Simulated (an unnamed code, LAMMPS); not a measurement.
# Amorphous Al2O3 (175 atoms): from LDA to hybrid functionals, part 2 of 3

What does exact exchange change in amorphous Al2O3 (175 atoms)?

unnamed code; Kohn-Sham DFT, PBE, PAW (set soft_2), plane waves.

The cell: 70 Al and 105 O. The quench rate of 50 K/ps is orders of magnitude faster than experiment. The network of bonds at the start is that of the classical potential that made the cell. The Brillouin zone is sampled at Γ only, in a cell whose shortest periodic width is 12 Å.

So far. Step 3 (Plane-wave single point): The r.m.s. force component of 1.1 eV/Å and the pressure of 15 GPa set the scale for the differences below.

**4. Functional HSE06**

HSE06 mixes in a quarter of exact exchange at short range, which counters self-interaction, at a higher cost.

This step: Kohn-Sham DFT, HSE06, PAW (set soft_2), plane waves (unnamed code).

File input.yaml:

```yaml
crystal:
  lattice:
    - [12.179, 0.0, 0.0]
    - [0.0, 12.179, 0.0]
    - [0.0, 0.0, 12.179]
  atoms:
    [... the 175 atom lines of step 3 ...]
kpoints:
  mp_grid: { grid: [1, 1, 1] }
hamiltonian:
  xc: hse06
scf:
  occupations: { method: fixed }
output:
  forces: true
  stress: true
  populations: true
  dos:
    method: { smearing: { sigma: 0.08 } }
    de: 0.1
    projected: { site_lists: { Al: [Al], O: [O] } }
  eigenvalues: true
```

Run with:

```
dft run input.yaml --threads 4 --pin off --max-ram 8192MiB --backend cpu --events-out ev --progress --plain --runs-dir out
```

Numbers of over 12 decimals in the logs are rounded to 6 here.

The program printed:

```text
Warning: output.stress: scf.convergence.dr2_threshold = 1e-7 eV (the SCF's general default) is looser than the 1.6e-9 eV advised for a printed stress (1e-10 eV for each atom of the cell: 175, of which 16 are counted). What an SCF threshold leaves in a stress goes as its square root, and in the free energy as the threshold itself, and one threshold admits the most on a small cell: [...]
Warning: output.stress: scf.exx.energy_threshold = 1e-6 eV is looser than the 1.6e-7 eV advised for a stress under a hybrid functional (1e-8 eV for each atom of the cell: 175, of which 16 are counted). Every SCF of the exchange loop can meet its threshold on dr2 while the loop round them stops early: [...]
[...]
davidson cushion auto → on  (no smearing: the cushion is to keep the highest requested band from converging to the state above it; pin scf.eigensolver.cushion to override)
Crystal: 175 atoms, lattice volume = 1806.487 Å³
Basis set: ecut = 420 eV, 35513 PW (Γ), exchange–correlation on 180×180×180 points (8 copies of the dense FFT grid, shifted against one another)
Bands: 595, of which v1, the nominal top of the filled ones, is band 420 counted from 1 (419 counted from 0)
Symmetry: 1 space group operations
[...]
k-points: 1
[...]
SCF iter   1: F=—  HF=-97427.132177 eV  |F-HF|=—  |Δ(HF+E_count)|=         —  Δρ=2.76e-3  dr2=2.02e-1  ethr=1.77e-3  ⟨swp⟩=10.0  Hψ=3376  notcnv=0
[...]
SCF iter   4: F=-97427.151669 eV  HF=-97427.151882 eV  |F-HF|=2.13e-4  |Δ(HF+E_count)|=   5.93e-3  Δρ=3.17e-4  dr2=1.18e-3  ethr=6.38e-7  ⟨swp⟩=4.0  Hψ=1711  notcnv=0
SCF 1 stopped early in 4 iterations: F = -97427.151669 eV  dr2 = 1.18e-3
[...]
Exchange kernel: α = 0.2500, screened, ω = 0.2079 Å⁻¹, Wigner–Seitz truncation, v(0) = 983.8503 eV·Å³, q-mesh 1×1×1, nearest image of the exchange supercell L = 12.18 Å, pair-density grid 60×60×60, without the augmentation charges, whose exchange is taken in its separable form (sized by the pseudopotential files, [...]
Frozen-core exchange: fock
SCF iter   1: F=—  HF=-97450.253128 eV  |F-HF|=—  |Δ(HF+E_count)|=         —  Δρ=6.91e-3  dr2=6.18e-1  ethr=1.40e-6  ⟨swp⟩=10.0  Hψ=3544  notcnv=0
[...]
SCF iter   5: F=—  HF=-97450.293098 eV  |F-HF|=—  |Δ(HF+E_count)|=   2.84e-3  Δρ=1.96e-4  dr2=6.37e-4  ethr=1.14e-7  ⟨swp⟩=5.0  Hψ=1950  notcnv=0
SCF iter   6: F=-97450.292958 eV  HF=-97450.292968 eV  |F-HF|=1.02e-5  |Δ(HF+E_count)|=   1.30e-4  Δρ=4.11e-5  dr2=5.54e-5  ethr=7.13e-8  ⟨swp⟩=3.0  Hψ=1471  notcnv=0
SCF 2 stopped early in 6 iterations: F = -97450.292958 eV  dr2 = 5.54e-5
  Residual-converged pass: ⟨swp⟩=4.0  Hψ=1837  notcnv=0  max |occ|·‖R‖ = 4.8e-6 eV (tolerance 6.7e-6 eV)  dr2=5.70e-5  dr2_onsite=4.15e-6  max |Δocc| = 0.0e0
[...]
hybrid outer 1: dexx = +2.948e-1 eV, tail = 3.45e-4 eV
[...]
Frozen-core exchange: fock
SCF iter   1: F=—  HF=-97450.290970 eV  |F-HF|=—  |Δ(HF+E_count)|=         —  Δρ=5.71e-5  dr2=4.73e-5  ethr=2.05e-7  ⟨swp⟩=6.0  Hψ=1536  notcnv=0
[...]
SCF iter   5: F=-97450.290964 eV  HF=-97450.290964 eV  |F-HF|=7.57e-10  |Δ(HF+E_count)|=  8.44e-10  Δρ=6.43e-7  dr2=7.83e-9  ethr=3.06e-12 (applied; sched 1.99e-12)  ⟨swp⟩=6.0  Hψ=1466  notcnv=0  defer=8
SCF 3 converged in 5 iterations: F = -97450.290964 eV  dr2 = 7.83e-9
[...]
hybrid outer 2: dexx = +3.054e-6 eV, tail = 5.91e-8 eV, Δε = 1.08e-3 eV (about 1.56e-5 eV left of the loop's levels), ΔF = 2.50e-3 eV/Å (tail 1.76e-4)
hybrid SCF converged: 2 outer / 11 inner (+4 warm-up), last move |dexx| = 3.05e-6 eV, tail = 5.91e-8 eV
Stability not checked: this state was not tested for a lower state beside it, because the functional holds exact exchange (a hybrid, or Hartree-Fock), whose exchange loop this test does not read (fock_operator; see scf.lower_state_search)
Free energy (F): -97450.290964 eV
Frozen-core exchange: fock
[...]
Internal energy: -97450.290964 eV  (E = F + TS)
E sigma→0 (E₀):  -97450.290964 eV
Fermi energy:    4.828837 eV
[...]
Σ components = -97450.290964   (vs F -97450.290964, Δ=-1.46e-11)
--- Forces (eV/Å), atoms counted from 1 ---
  atom   1  Al    -0.16550517    -0.72980062     1.45932906
  atom   2  Al    -0.85223277    -0.74569706     0.54881857
  atom   3  Al     1.40188169     1.88736790    -2.04787839
  atom   4  Al     0.57866676    -0.20887718     0.45755369
[...]
atom 175  O     -0.16784113    -0.78816234    -1.17934148
  max |Σ_I F_I| component: 1.39e-4 eV/Å
--- Stress (GPa, compression-positive) ---
        9.159998      -0.092167      -0.138870
       -0.092170       8.568143       0.850614
       -0.138866       0.850611       9.554417
  P = ⅓ Tr σ = 9.0942 GPa (90.942 kbar)
--- Band table (eV) ---
[...]
--- Löwdin populations: 175 sites ---
  site symbol       q [e]
     0     Al      1.6010
     1     Al      1.5790
     2     Al      1.5809
[...]
174      O      6.8862
  spilling = 0.008920 (of n_electrons = 840.000000)
```

Wall time 14 min (4 threads of Arm Neoverse V2, shared host); peak memory 7.3 GiB.

The program notes that it cut back its work space to fit the memory limit, the exchange threshold is loose for the stress and the SCF threshold is loose for the stress. Further notices: missing level tests ram shed.

Forces differ from the reference by 102 meV/Å r.m.s., 9.6 % of their size; the pressure by -6.0 GPa and the gap by +1.7 eV. It took 14 min and 15 cycles; the reference's time can't be set against it, since the two runs asked for unlike analyses.

Read from the output:

| Quantity | Value |
| --- | --- |
| free energy | -97450.2910 eV |
| free energy per atom | -556.8588 eV/atom |
| SCF cycles | 15 |
| pressure | 9.094 GPa |
| r.m.s. force component | 1.063 eV/Å |
| longest force | 5.429 eV/Å |
| Fermi energy | 4.829 eV |
| gap (highest filled to lowest empty level) | 5.394 eV |
| spilling of the projection | 0.00892 |

Length of the force by element and coordination:

```
element  coordination  atoms  mean length of the force (eV/Å)  spread  least  most
     Al           all     70                             1.86   0.777  0.475  4.08
     Al             4     51                             1.92   0.804  0.907  4.08
     Al             5     17                             1.77   0.661  0.475  3.15
     Al             6      2                             1.04   0.270  0.767  1.31
      O           all    105                             1.51   0.824  0.349  5.43
      O             2     16                             1.12   0.498  0.474  1.99
      O             3     87                             1.59   0.857  0.349  5.43
      O             4      2                             1.11   0.333  0.778  1.44
```

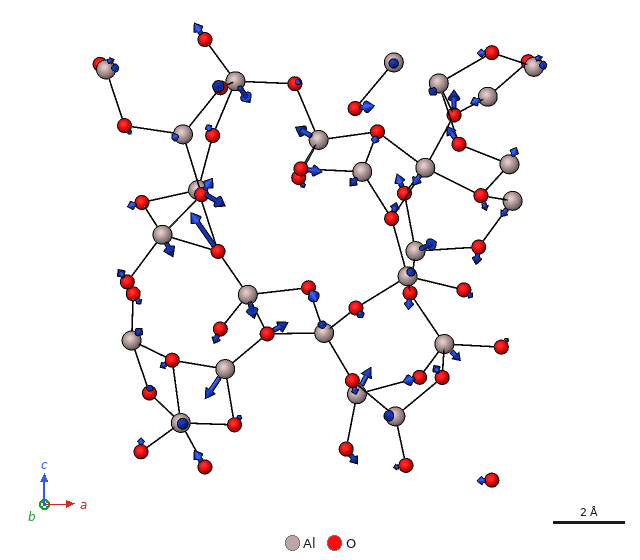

Forces as arrows; the longest in the cell is 5.43 eV/Å. Drawn is a slice 4 Å thick, seen along the normal of the ac plane. Bonds to atoms that aren't drawn are left out.

Löwdin charges by element and coordination (they lack the spilled electrons, 0.043 e an atom on average):

```
element  coordination  atoms  mean charge (e)  spread   least    most
     Al           all     70             1.42   0.033    1.35    1.49
     Al             4     51             1.43  0.0263    1.36    1.49
     Al             5     17             1.39  0.0205    1.36    1.43
     Al             6      2             1.35  0.0024    1.35    1.36
      O           all    105           -0.876  0.0174  -0.923   -0.83
      O             2     16           -0.900  0.0169  -0.923  -0.866
      O             3     87           -0.872  0.0129  -0.897  -0.847
      O             4      2           -0.847  0.0167  -0.864   -0.83
```

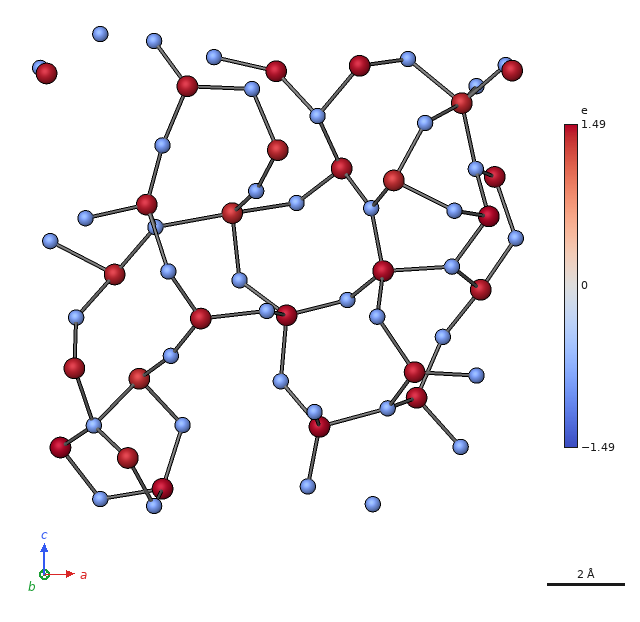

Atoms coloured by Löwdin charge. Drawn is a slice 4 Å thick, seen along the normal of the ac plane. Bonds to atoms that aren't drawn are left out.

States in the cell by windows of 1 eV, zero at the Fermi level; the larger projections on atomic orbitals stand beside the total:

```
from (eV)  to (eV)  total   O p  Al p
      -14       -9    0.0   0.0   0.0
       -9       -8    4.8   3.7   0.3
       -8       -7   44.3  34.1   3.5
       -7       -6   59.3  46.3   6.0
       -6       -5   79.9  64.7   9.5
       -5       -4   93.0  79.3   9.3
       -4       -3  101.0  90.3   7.2
       -3       -2  101.1  94.0   4.3
       -2       -1   87.0  82.3   2.5
       -1        0   58.2  55.7   1.3
        0        1    1.3   1.3   0.0
        1        5    0.0   0.0   0.0
```

The curve was stored every 0.10 eV, coarse against its broadening of 0.08 eV, so these counts are rough.

With fixed occupations the program's Fermi level is the highest filled level; weight inside the gap is the broadening of levels at its edges.

Between -22 and -14 eV lie 210 more states.

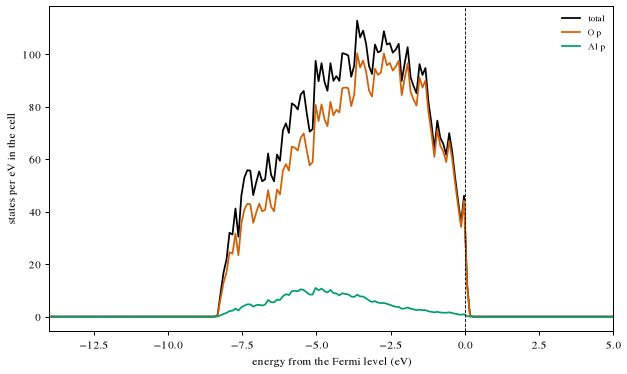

Total and projected density of states, with the broadening of the input.

The levels nearest the highest filled one (over half full), pooled over k-points and spins:

```
level less the highest filled one (eV)  occupation
                                -0.243           2
                                -0.171           2
                               -0.0776           2
                               -0.0509           2
                               -0.0372           2
                                     0           2
                                  5.39           0
                                  6.79           0
                                  6.93           0
                                  6.97           0
                                  7.17           0
                                  7.42           0
```

**5. Functional r2SCAN (500 eV)**

The meta-GGA r2SCAN uses the kinetic energy density as well as the density and its gradient. Besides, the cutoff goes from 420 to 500 eV.

This step: Kohn-Sham DFT, r2SCAN, PAW (set soft_2), plane waves (unnamed code).

Edit input.yaml of step 4 so:

```diff
@@ -10,3 +10,3 @@
 hamiltonian:
-  xc: hse06
+  xc: r2scan
 scf:
```

The program printed:

```text
[...]
Crystal: 175 atoms, lattice volume = 1806.487 Å³
Basis set: ecut = 500 eV, 45961 PW (Γ), exchange–correlation on 360×360×360 points (64 copies of the dense FFT grid, shifted against one another)
Bands: 595, of which v1, the nominal top of the filled ones, is band 420 counted from 1 (419 counted from 0)
Symmetry: 1 space group operations
[...]
k-points: 1
[...]
SCF iter   1: F=—  HF=-97785.182493 eV  |F-HF|=—  |Δ(HF+E_count)|=         —  Δρ=8.13e-3  dr2=1.35e0  dr2_τ=1.23e1  ethr=1.77e-3  ⟨swp⟩=5.0  Hψ=2163  notcnv=0  defer=170
[...]
SCF iter   8: F=—  HF=-97791.616296 eV  |F-HF|=—  |Δ(HF+E_count)|=   1.27e-6  Δρ=4.16e-6  dr2=3.24e-7  dr2_τ=3.24e-8  ethr=4.16e-10  ⟨swp⟩=2.0  Hψ=768  notcnv=0  defer=168
SCF iter   9: F=-97791.616296 eV  HF=-97791.616296 eV  |F-HF|=3.36e-8  |Δ(HF+E_count)|=   1.05e-7  Δρ=2.37e-6  dr2=7.59e-8  dr2_τ=1.13e-8  ethr=1.19e-11  ⟨swp⟩=20.0  Hψ=3957  notcnv=0
SCF 1 converged in 9 iterations: F = -97791.616296 eV  dr2 = 7.59e-8
[...]
SCF converged after 9 iterations
Free energy (F): -97791.616296 eV
[...]
Internal energy: -97791.616296 eV  (E = F + TS)
E sigma→0 (E₀):  -97791.616296 eV
Fermi energy:    5.701289 eV
[...]
Σ components = -97791.616296   (vs F -97791.616296, Δ=0.00e0)
--- Forces (eV/Å), atoms counted from 1 ---
  atom   1  Al    -0.19574550    -0.70706676     1.46923955
  atom   2  Al    -0.86803796    -0.76033773     0.58969799
  atom   3  Al     1.39019150     1.89781962    -2.00320993
  atom   4  Al     0.57490337    -0.15866577     0.43957070
[...]
atom 175  O     -0.18526150    -0.79415319    -1.18833986
  max |Σ_I F_I| component: 5.15e-4 eV/Å
--- Stress (GPa, compression-positive) ---
        9.597789      -0.087227      -0.144289
       -0.087303       8.913195       0.875257
       -0.144268       0.875250       9.947324
  P = ⅓ Tr σ = 9.4861 GPa (94.861 kbar)
--- Band table (eV) ---
[...]
--- Löwdin populations: 175 sites ---
  site symbol       q [e]
     0     Al      1.5942
     1     Al      1.5741
     2     Al      1.5783
[...]
174      O      6.8899
  spilling = 0.008827 (of n_electrons = 840.000000)
```

Run time: 85 s. Hardware: 4 threads; peak memory 5.3 GiB.

Forces differ from the reference by 81 meV/Å r.m.s., 7.6 % of their size; the pressure by -5.7 GPa and the gap by +0.66 eV. It took 85 s and 9 cycles; the reference's time can't be set against it, since the two runs asked for unlike analyses.

**6. Functional LDA**

LDA has no gradient correction and tends to overbind.

This step: Kohn-Sham DFT, LDA, PAW (set soft_2), plane waves (unnamed code).

Edit input.yaml of step 5 so:

```diff
@@ -10,3 +10,3 @@
 hamiltonian:
-  xc: r2scan
+  xc: lda
 scf:
```

The program printed:

```text
[...]
Crystal: 175 atoms, lattice volume = 1806.487 Å³
Basis set: ecut = 420 eV, 35513 PW (Γ)
Bands: 595, of which v1, the nominal top of the filled ones, is band 420 counted from 1 (419 counted from 0)
Symmetry: 1 space group operations
[...]
k-points: 1
[...]
SCF iter   1: F=—  HF=-94448.911681 eV  |F-HF|=—  |Δ(HF+E_count)|=         —  Δρ=1.50e-2  dr2=3.78e0  ethr=1.77e-3  ⟨swp⟩=5.0  Hψ=2160  notcnv=0  defer=171
[...]
SCF iter   9: F=—  HF=-94447.725128 eV  |F-HF|=—  |Δ(HF+E_count)|=   7.62e-8  Δρ=4.06e-6  dr2=2.32e-7  ethr=1.19e-11  ⟨swp⟩=20.0  Hψ=3937  notcnv=0
SCF iter  10: F=-94447.725128 eV  HF=-94447.725128 eV  |F-HF|=1.16e-10  |Δ(HF+E_count)|=   4.45e-8  Δρ=7.40e-7  dr2=1.15e-8  ethr=1.19e-11  ⟨swp⟩=4.0  Hψ=1493  notcnv=0
SCF 1 converged in 10 iterations: F = -94447.725128 eV  dr2 = 1.15e-8
[...]
SCF converged after 10 iterations
Free energy (F): -94447.725128 eV
[...]
Internal energy: -94447.725128 eV  (E = F + TS)
E sigma→0 (E₀):  -94447.725128 eV
Fermi energy:    5.713302 eV
[...]
Σ components = -94447.725128   (vs F -94447.725128, Δ=0.00e0)
--- Forces (eV/Å), atoms counted from 1 ---
  atom   1  Al    -0.16720926    -0.69624827     1.38987084
  atom   2  Al    -0.84620454    -0.73077650     0.55493245
  atom   3  Al     1.33123824     1.79607164    -1.92582772
  atom   4  Al     0.54275586    -0.17011366     0.39277440
[...]
atom 175  O     -0.19917650    -0.77299335    -1.12687050
  max |Σ_I F_I| component: 7.27e-5 eV/Å
--- Stress (GPa, compression-positive) ---
        5.384074      -0.123309      -0.107200
       -0.123309       4.668408       0.831972
       -0.107200       0.831972       5.719906
  P = ⅓ Tr σ = 5.2575 GPa (52.575 kbar)
--- Band table (eV) ---
[...]
--- Löwdin populations: 175 sites ---
  site symbol       q [e]
     0     Al      1.6921
     1     Al      1.6764
     2     Al      1.6720
[...]
174      O      6.8299
  spilling = 0.008744 (of n_electrons = 840.000000)
```

The job ended after 46 s (4 threads; peak memory 2.7 GiB; 3 min of CPU time).

Forces differ from the reference by 107 meV/Å r.m.s., 10 % of their size; the pressure by -9.9 GPa and the gap by -0.12 eV.

**7. Functional PBEsol**

PBEsol restores the gradient expansion of exchange for slowly varying densities and usually gives shorter bonds in solids than PBE.

This step: Kohn-Sham DFT, PBEsol, PAW (set soft_2), plane waves (unnamed code).

Edit input.yaml of step 6 so:

```diff
@@ -10,3 +10,3 @@
 hamiltonian:
-  xc: lda
+  xc: pbesol
 scf:
```

The program printed:

```text
[...]
Crystal: 175 atoms, lattice volume = 1806.487 Å³
Basis set: ecut = 420 eV, 35513 PW (Γ), exchange–correlation on 180×180×180 points (8 copies of the dense FFT grid, shifted against one another)
Bands: 595, of which v1, the nominal top of the filled ones, is band 420 counted from 1 (419 counted from 0)
Symmetry: 1 space group operations
[...]
k-points: 1
[...]
SCF iter   1: F=—  HF=-95833.203829 eV  |F-HF|=—  |Δ(HF+E_count)|=         —  Δρ=1.35e-2  dr2=2.66e0  ethr=1.77e-3  ⟨swp⟩=5.0  Hψ=2158  notcnv=0  defer=171
[...]
SCF iter   9: F=—  HF=-95832.399800 eV  |F-HF|=—  |Δ(HF+E_count)|=   5.42e-7  Δρ=3.76e-6  dr2=2.13e-7  ethr=1.19e-11  ⟨swp⟩=20.0  Hψ=4018  notcnv=0
SCF iter  10: F=-95832.399800 eV  HF=-95832.399800 eV  |F-HF|=1.78e-8  |Δ(HF+E_count)|=   8.28e-9  Δρ=8.69e-7  dr2=1.84e-8  ethr=1.19e-11  ⟨swp⟩=4.0  Hψ=1647  notcnv=0
SCF 1 converged in 10 iterations: F = -95832.399800 eV  dr2 = 1.84e-8
[...]
SCF converged after 10 iterations
Free energy (F): -95832.399800 eV
[...]
Internal energy: -95832.399800 eV  (E = F + TS)
E sigma→0 (E₀):  -95832.399800 eV
Fermi energy:    5.960818 eV
[...]
Σ components = -95832.399800   (vs F -95832.399800, Δ=0.00e0)
--- Forces (eV/Å), atoms counted from 1 ---
  atom   1  Al    -0.19868577    -0.75196414     1.39707973
  atom   2  Al    -0.89325785    -0.80055467     0.63158709
  atom   3  Al     1.35385804     1.80930793    -1.87299298
  atom   4  Al     0.57904104    -0.13950501     0.35349548
[...]
atom 175  O     -0.33057313    -0.77870943    -1.19794066
  max |Σ_I F_I| component: 5.47e-5 eV/Å
--- Stress (GPa, compression-positive) ---
       11.191786      -0.070515      -0.102632
       -0.070519      10.221046       0.863914
       -0.102629       0.863912      11.426238
  P = ⅓ Tr σ = 10.9464 GPa (109.464 kbar)
--- Band table (eV) ---
[...]
--- Löwdin populations: 175 sites ---
  site symbol       q [e]
     0     Al      1.6776
     1     Al      1.6595
     2     Al      1.6557
[...]
174      O      6.8401
  spilling = 0.008742 (of n_electrons = 840.000000)
```

It took 48 s on 4 threads; peak memory 2.9 GiB.

Forces differ from the reference by 31 meV/Å r.m.s., 2.9 % of their size; the pressure by -4.2 GPa and the gap by -0.11 eV.

**8. All settings compared**

Differences are against the plane-wave reference (Kohn-Sham DFT, PBE, PAW (set soft_2), plane waves), whose r.m.s. force component is 1.06 eV/Å. Times are for 4 threads of Arm Neoverse V2, shared host. The reference's time includes grids, which some other runs skip.

```
                       run  Δ force, r.m.s. (meV/Å)  share of r.m.s. force (%)  Δ pressure (GPa)  Δ gap (eV)  cycles    time  host memory (GiB)
                 reference                        -                          -                 -           -       9    49 s                2.9
          functional HSE06                      102                       9.57             -6.04        1.72      15  14 min                7.3
functional r2SCAN (500 eV)                     81.1                       7.62             -5.65       0.662       9    85 s                5.3
            functional LDA                      107                       10.0             -9.88      -0.121      10    46 s                2.7
         functional PBEsol                     31.1                       2.92             -4.19      -0.111      10    48 s                2.9
```

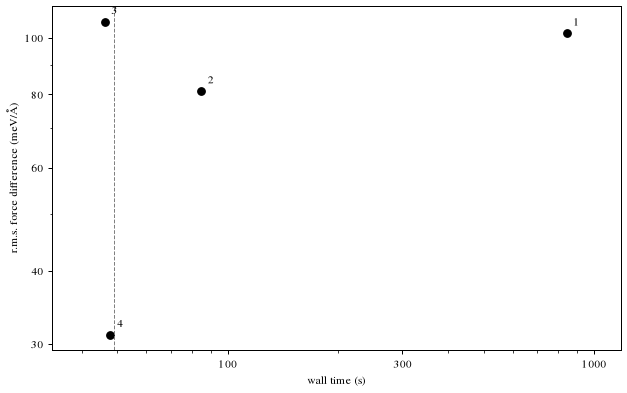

Force difference from the reference against wall time; the dashed line marks the reference's time. Points: 1 functional HSE06; 2 functional r2SCAN (500 eV); 3 functional LDA; 4 functional PBEsol.

(Part 2 of 3 ends here.)

[Logs are printed without paths, hosts, clocks, repeated set-up lines and the standing remarks that a program may print on its own settings, such as how far it seeks lower states.]

[Hosts, paths, dates, database ids (printed as entryN), source tags and the programs' standing remarks are cut or masked in the printed files.]
